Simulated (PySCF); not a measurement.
**CH₆AsNSi₂ (SMILES N#C[SiH2][AsH][SiH3]): density, localisation and related maps**

```xyz
11

N    -2.0352    2.4917    0.0587
C    -1.8794    1.3567    0.0277
Si   -1.5234   -0.4756   -0.0817
As    0.3869   -0.6347   -1.3952
Si    1.8965    0.1832    0.1817
H    -1.4600   -0.9131    1.3229
H    -2.7215   -1.0587   -0.7057
H     0.6048   -2.0734   -0.9941
H     3.2668   -0.0877   -0.2705
H     1.7479   -0.4183    1.5155
H     1.7220    1.6325    0.3146
```

Geometry: GFN2-xTB.

Level of theory: PBE0/def2-SVPD, SCF density, gas phase (PySCF).

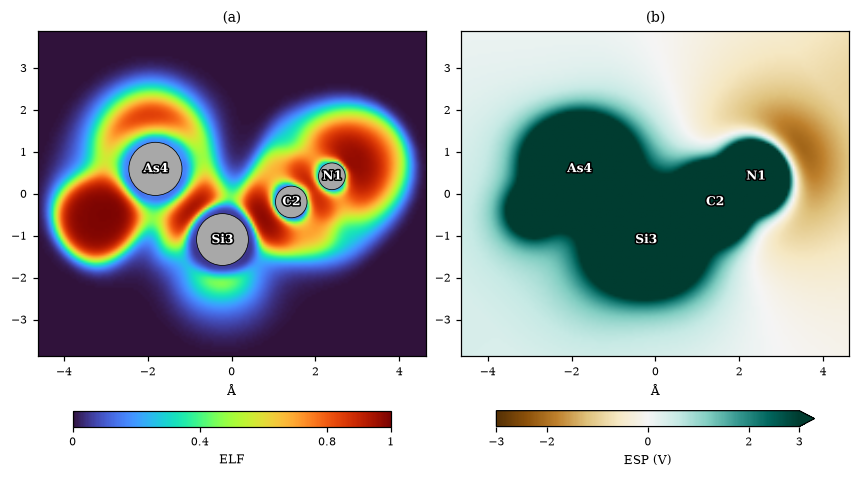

Figure 1. (a) electron localisation function; (b) electrostatic potential on the plane of atoms C2, Si3 and As4. Grey discs cover the atomic cores in the ELF map.

**Read the bonding off the picture.**

- The plane passes through N, C, Si and As nuclei.
- C–N (1.15 Å): the ELF peaks at about 0.90 between the atoms (a multiple bond).
- C–Si (1.87 Å): the ELF peaks at about 1 between the atoms, as expected for a shared electron pair.
- Si–As (2.32 Å): the ELF peaks at about 0.95 between the atoms; localised, covalent bonding.
- The ELF also peaks beside N1 and As4, away from the bonds: lone-pair regions.
- In this plane, outside the dense part of the molecule, the potential is most negative (−2.1 V) near N1.

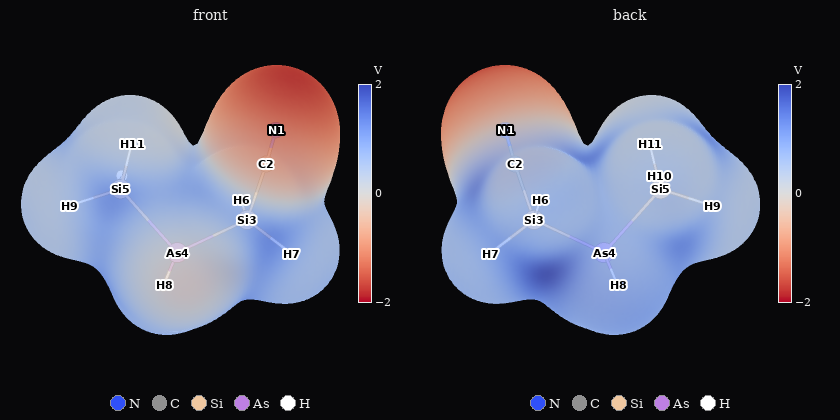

Figure 2. The electrostatic potential painted on the density surface at 0.002 e/bohr³, seen from the front and from behind; the colour scale runs from red (negative) to blue (positive).

**Describe the electrostatic potential map.**

The most negative region (about −1.8 V) lies over N1, the most positive (about +1.8 V) over Si3. N1 is a likely acceptor of a hydrogen bond.

Run time: the TDDFT PBE0/def2-SVPD run behind this (11 atoms in its input) took 21 s (wall time) on one thread of Arm Neoverse V2, with a peak memory of 0.68 GiB. The host was shared with other jobs, which can slow a run.
